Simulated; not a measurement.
# Where C sits on Ni(111)

C atoms on one face of a Ni(111) slab of four planes, one for every nine atoms of the outermost plane. The atoms were relaxed with PBE. Deeper planes are drawn paler.

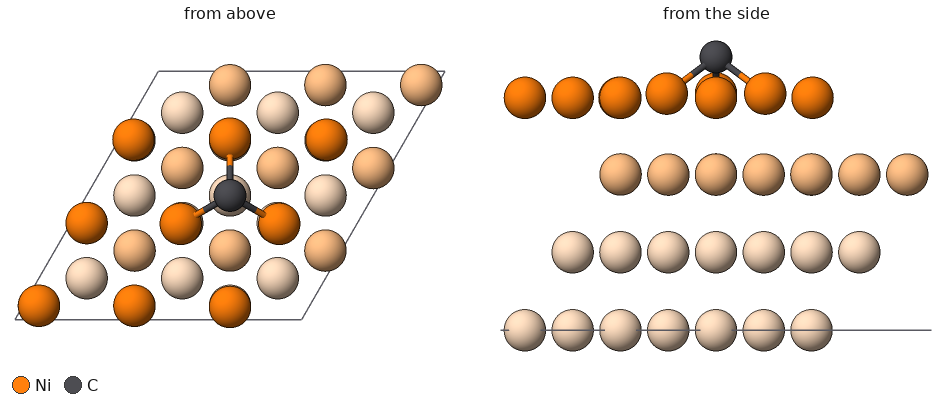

Each C sits in a hollow between three atoms, 1.03 Å above the outermost plane of Ni, with C–Ni distances of 1.76 Å. No atom of the second plane lies below it, which makes it the fcc hollow. Whether another site would be lower in energy isn't told by this run.

The run (relaxation of atoms, PBE, spin-polarised, Ni36C, 37 atoms, k-mesh 4×4×1, cutoff 420 eV) took 36 min on 4 threads of Arm Neoverse V1, shared host.
